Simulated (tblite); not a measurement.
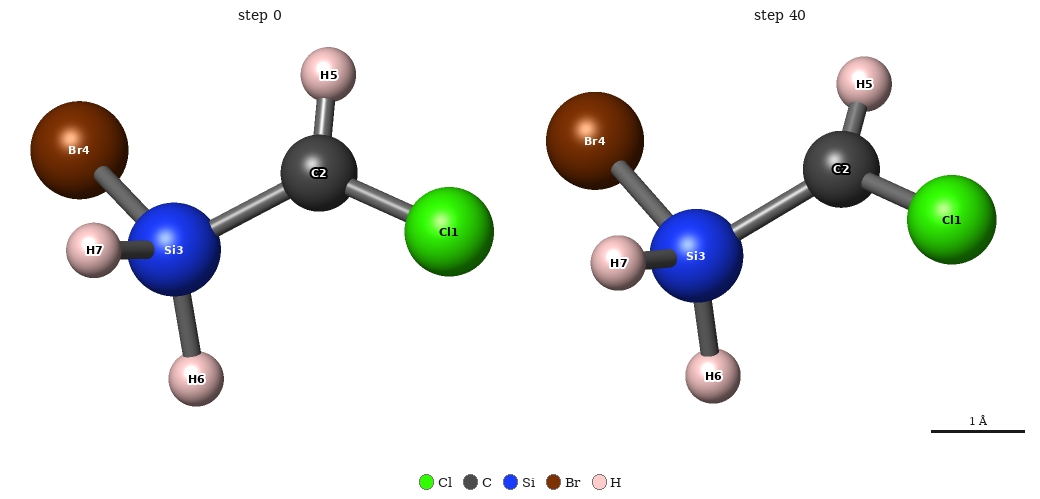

The structure of CH₃BrClSi (multiplicity 2) before (left) and after (right) a relaxation, at one scale.

Style: ball-and-stick. Shown at a tilt.

The calculation used tblite 0.8.0, GFN2-xTB geometry optimisation, gas phase. 

Question: What changed between the two?

Answer: The energy falls by 11.0 kJ/mol in 40 geometry steps. The atom that moves furthest after the best rigid fit is H5 (0.39 Å). Largest moves by element: H 0.39 Å, Cl 0.38 Å, Br 0.22 Å, Si 0.08 Å, C 0.08 Å. Near-neighbour distances that change, for instance: C2–Si3 1.814 → 1.849 Å, Si3–H6 1.488 → 1.458 Å, Si3–H7 1.483 → 1.457 Å, Si3–Br4 2.199 → 2.217 Å. Bond angles that change, for instance: Cl1–C2–Si3 129.1° → 121.7°, C2–Si3–Br4 109.1° → 103.2°, Si3–C2–H5 118.9° → 124.3°. Among other motions, groups turn about C2–Si3 by about 25°. The run took 0.19 s on 1 thread of Arm Neoverse V1, with other jobs on the host.
